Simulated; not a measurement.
CH3AlBN

```xyz
7

B    -0.8919   -0.2912   -0.2972
C    -0.2192   -1.3446    0.3471
N    -0.4703    0.9431   -0.7658
Al    1.0251    0.0895    0.1293
H    -0.2657   -2.3981    0.5468
H     2.4637    0.6711    0.3450
H    -0.9013    1.8115   -0.4853
```

Geometry: PBE0-D4/def2-TZVP.

These are results of an electronic-structure code, RKS PBE0-D4/def2-TZVPP, not measurements.

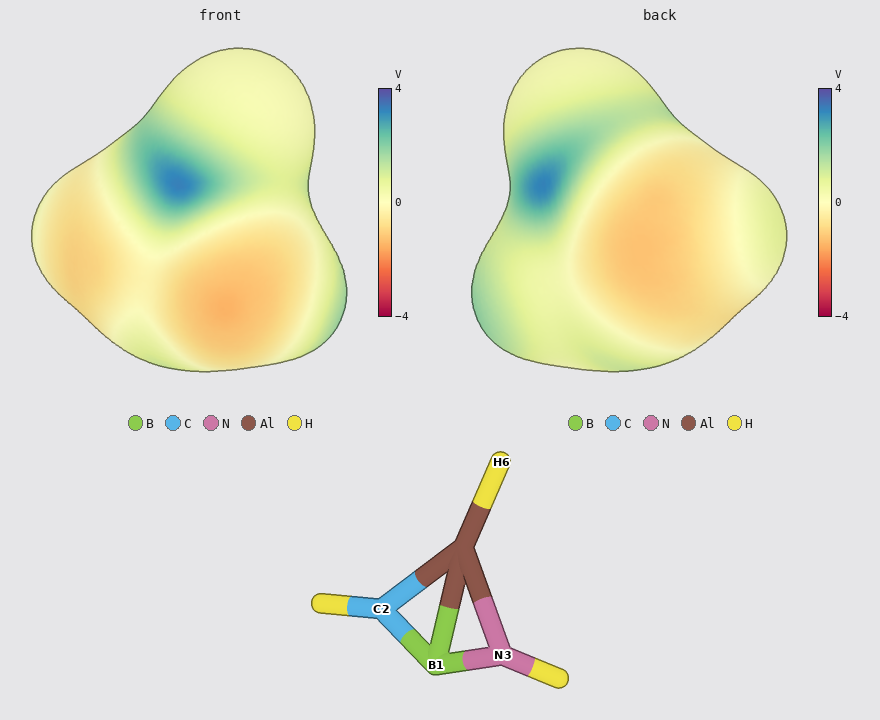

Figure 1. The electrostatic potential painted on the density surface at 0.002 e/bohr³, seen from the front and from behind; red is negative and blue positive. The bare structure is drawn below in the same view.

Question: Where is the surface potential most negative and most positive?

Answer: The most negative region (about −1.4 V) lies over N3, the most positive (about +3.2 V) over Al4. N3 is a likely acceptor of a hydrogen bond.

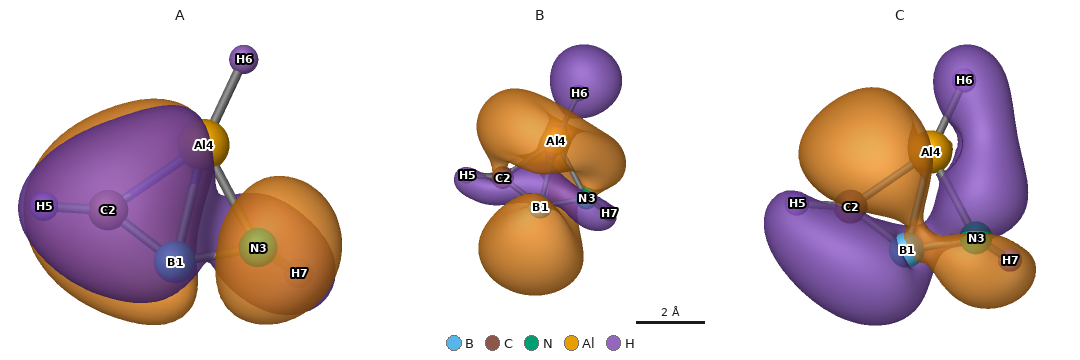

Figure 2. Three frontier orbitals at ±0.06 Å⁻³ᐟ² (orange and purple are the two phases), in no order.

Question: Order the three orbitals by energy and name them.

Answer: C is the HOMO−1 (−7.80 eV). Its weight (Hirshfeld) is mainly on C2 (about 45 %), Al4 (about 20 %), B1 (about 15 %) and N3 (about 15 %). A is the HOMO (−6.01 eV). Its weight (Hirshfeld) is mainly on C2 (about 45 %), N3 (about 20 %) and B1 (about 15 %). B is the LUMO (−1.49 eV). By Hirshfeld shares it lies mainly on B1 (about 45 %), Al4 (about 25 %), C2 (about 10 %), H6 (about 10 %) and N3 (about 10 %).

Question: What is the HOMO–LUMO gap?

Answer: 4.52 eV between the orbital energies.

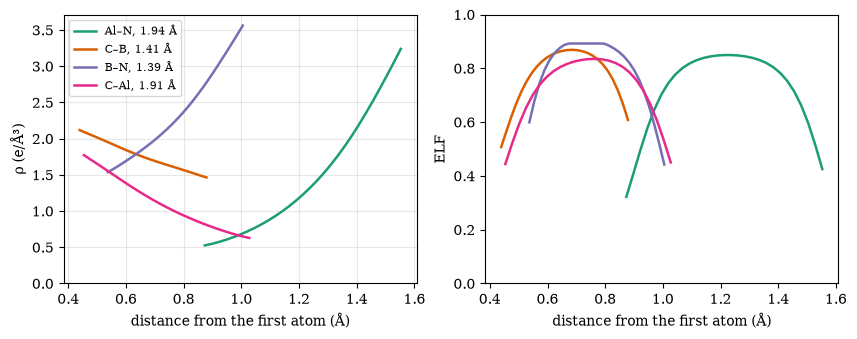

Figure 3. Electron density and electron localisation function along straight lines between neighbouring atoms. The curves leave out the atomic cores.

Question: Compare the contacts.

Answer: Al–N (1.94 Å): ρ at the midpoint is about 0.64 e/Å³; the ELF peaks at about 0.85 in the valence shell of N, 0.7 Å from its nucleus, and is about 0.65 at the midpoint.
C–B (1.41 Å): the density is about 1.7 e/Å³ at the midpoint; the ELF peaks at about 0.85 between the atoms: localised, covalent bonding.
B–N (1.39 Å): ρ is about 2 e/Å³ halfway; the ELF peaks at about 0.90 between the atoms; a short, strongly polar bond.
C–Al (1.91 Å): ρ is about 0.7 e/Å³ halfway; the ELF peaks at about 0.85 in the valence shell of C, 0.8 Å from its nucleus, and is about 0.65 at the midpoint.

Timing: the PBE0-D4/def2-TZVPP run behind this (7 atoms in its input) took 2.5 s of wall time on 2 threads of Arm Neoverse V2. Command: `dft run in.yaml --threads 2 --pin off --events-out ev --progress --plain --max-ram 4352MiB`. The host was shared with other jobs. The program was a development build.
